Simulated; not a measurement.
# TmP2: from a guess to a relaxed structure

Aim: relax a trial structure of TmP2 and see where it ends.

Program: an electronic-structure code. Level of theory: DFT PBE, scalar-relativistic, plane waves, PAW; 4f electrons in the core of a trivalent norm-conserving potential. These are calculated values, not measurements.

2 further runs of the same task are left out: 1 that didn't finish, 1 set aside as unsound or not needed. Runs told in other sessions of the task aren't counted.

## (1) The system as given

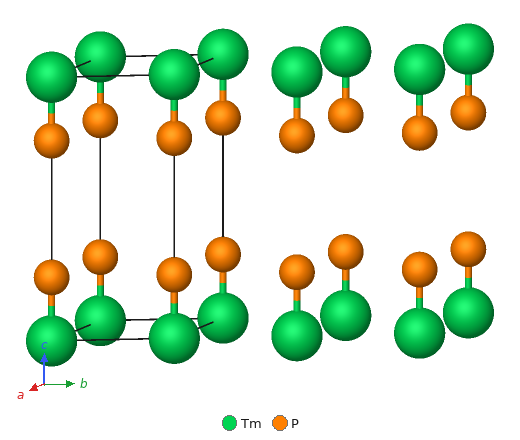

The starting structure, seen slightly off an axis (thulium green, phosphorus orange). 1×3×1 cells are drawn. Atoms on the faces are drawn again on the opposite ones.

Coordinates:

```
Tm P
1.0
     3.44372    0.00000    0.00000
    -1.72186    2.98235    0.00000
     0.00000    0.00000    7.47015
Tm P
1 2
Direct
  0.00000 0.00000 0.00000
  0.00000 0.00000 0.24076
  0.00000 0.00000 0.75924
```

A structure generator made this guess: random cell by space group and Wyckoff sites (P6/mmm, No. 191). Lengths come from tabulated atomic sizes and are only a guess.

## (2) The guess as it stands, on a coarse mesh

The input, input.yaml:

```yaml
crystal:
  lattice:
    - [3.44372135, 0.0, 0.0]
    - [-1.72186067, 2.98235017, 0.0]
    - [0.0, 0.0, 7.47014862]
  atoms:
    - { symbol: Tm, position: [0.0, 0.0, 0.0] }
    - { symbol: P, position: [0.0, 0.0, 0.24075633] }
    - { symbol: P, position: [0.0, 0.0, 0.75924367] }
basis:
  ecutwfc: 690
kpoints:
  mp_grid: { grid: [6, 6, 4] }
hamiltonian:
  xc: pbe
  pseudopotentials:
    kind: paw
    paw: { Tm: "pseudopotentials/pbe/nc/lanthanide_3plus/Tm.nc.paw" }
scf:
  occupations: { method: gaussian, width: 0.1 }
  lower_state_search: "off"
output:
  forces: true
  stress: true
  eigenvalues: true
```

Launch:

```bash
dft run input.yaml --threads 1 --pin off --max-ram 2560MiB --backend cpu --events-out ev --progress --plain --runs-dir out
```

What it wrote (excerpt; [...] marks lines left out):

```text
[...]
SCF converged after 10 iterations
Free energy (F): -2747.223103 eV
[...]
E sigma→0 (E₀):  -2747.218461 eV
Entropy (-TS):   -0.009284 eV (-3.095 meV/atom)
Fermi energy:    5.629459 eV
[...]
--- Forces (eV/Å), atoms counted from 1 ---
  atom   1  Tm    -0.00000000     0.00000000     0.00000000
  atom   2  P      0.00000000     0.00000000    18.46574033
  atom   3  P      0.00000000     0.00000000   -18.46574033
[...]
--- Stress (GPa, compression-positive) ---
        0.521803      -0.000000       0.000000
       -0.000000       0.521803       0.000000
        0.000000       0.000000     138.405966
  P = ⅓ Tr σ = 46.4832 GPa (464.832 kbar)
--- Band table (eV; the first three rows and the last of 21) ---
  k-point 0: bands = ["-45.3968", "-21.2186", "-17.8836", "-17.8836", "-4.8319", "-2.3463", "3.2875", "3.4025", "4.9220", "4.9220", "8.1692", "8.1692", "8.6779", "8.8974", "8.8974"]
[...]
```

It took 9.1 s on 1 thread of Intel Xeon at 2.50GHz (Skylake/Cascade Lake), shared host; peak memory 0.37 GiB.

From the probe: pressure 46.5 GPa, largest force 18.47 eV/Å, gap on this mesh none (metal). A guess like this is first relaxed loosely on the coarse mesh.

(Part 1 of 3 ends here.)
